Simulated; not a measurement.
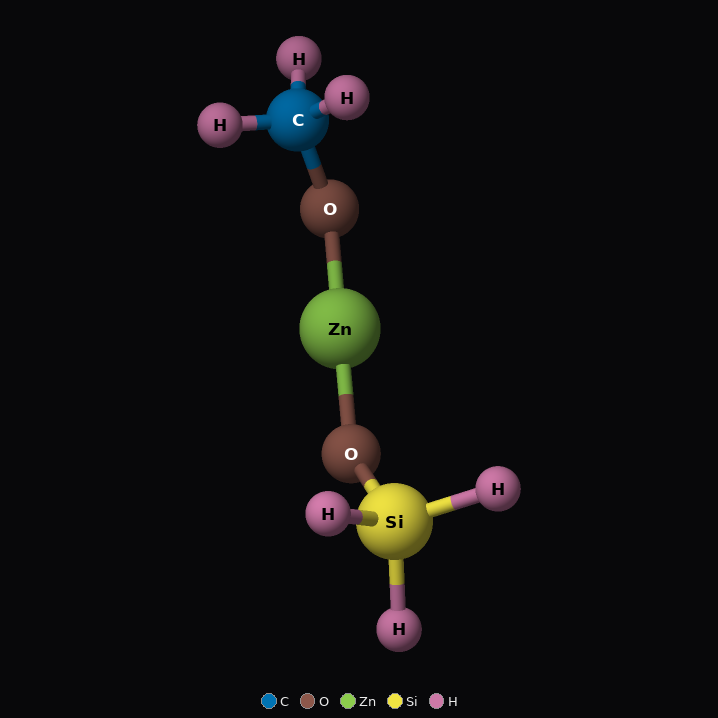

Computed geometry: PBE0-D4/def2-TZVP optimisation.

> Give the formula.

CH₆O₂SiZn, 11 atoms: 1 carbon, 6 hydrogen, 2 oxygen, 1 silicon and 1 zinc.

> Which point group does it belong to?

C1.

> Name some functional groups or characteristic bonds that it holds.

Among them: Si–H bond, Si–O bond.

> Give a SMILES string for it.

C[O][Zn][O][SiH3]

> Count the bonded pairs by element.

3 C–H, 3 Si–H, 2 O–Zn, 1 C–O, 1 O–Si.

More results for the same structure follow; atom numbers are the same in all pictures, views and colours differ.

### Electronic properties

Level of theory: RKS r2SCANh-D4/def2-TZVPP.

> Give the dispersion correction at this level.

−5.0 kJ/mol.

> Estimate the LUMO energy (Kohn–Sham orbital).

−1.56 eV.

> Give the HOMO energy (Kohn–Sham orbital) at this level.

−7.02 eV.

### Vibrations

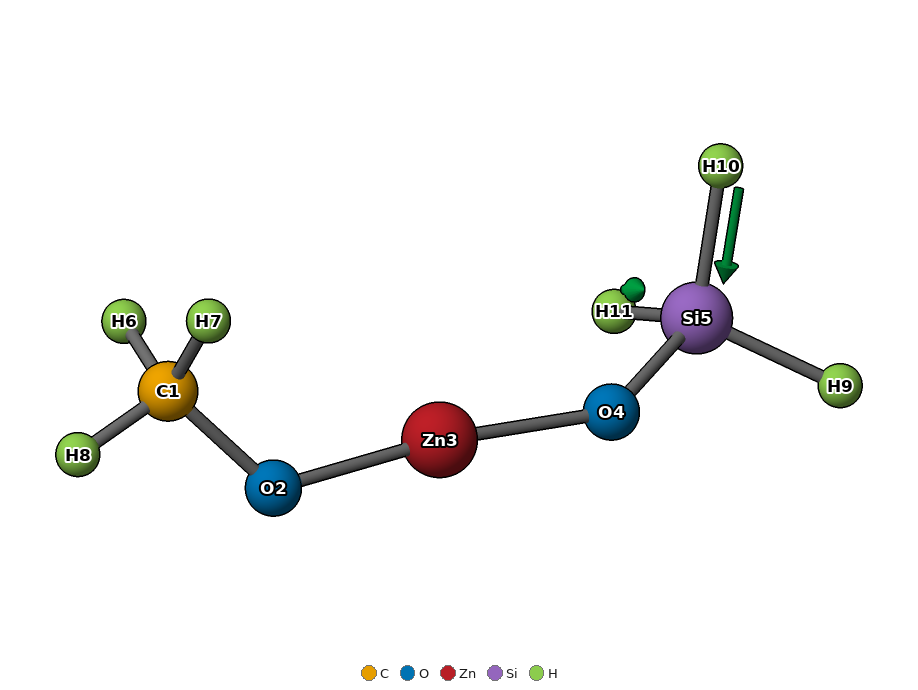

The arrows show one normal mode. Harmonic vibrations computed with RKS PBE0-D4/def2-TZVP at a stationary point of the same level.

> Describe the motion.

Mostly Si–H stretching.

> At what wavenumber does it lie?

2194 cm⁻¹; it is mode 23 of 27 counted from the lowest.

### Charges

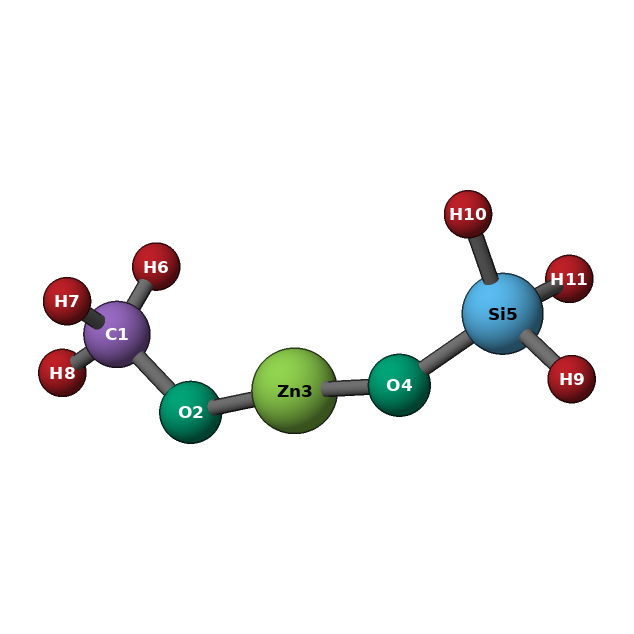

The questions are on Mulliken charges. Properties computed with RKS PBE-D4/def2-TZVPP.

Give the Mulliken charges atom by atom.

```tsv
atom	value (e)
C1	−0.10
O2	−0.38
Zn3	0.44
O4	−0.37
Si5	0.38
H6	0.09
H7	0.09
H8	0.09
H9	−0.07
H10	−0.08
H11	−0.08
```

Mulliken values depend strongly on the basis set and can even reverse the polarity of a bond.

Wall times with 11 atoms in the input: r2SCANh-D4/def2-TZVPP single point, 2.5 s; PBE-D4/def2-TZVPP single point, 2.8 s; PBE0-D4/def2-TZVP relaxation, 28 s; PBE0-D4/def2-TZVP vibrational analysis, 61 s. They ran on one NVIDIA H100 GPU, with 2 threads of AMD EPYC 7R13. Launch command: `dft run in.yaml --threads 2 --pin off --events-out ev --progress --plain --max-ram 22528MiB --backend cuda --devices 0, --max-vram 18GiB`. Each time covers all that its run computed. The hosts and some GPUs were shared with other jobs. The program was a development build.
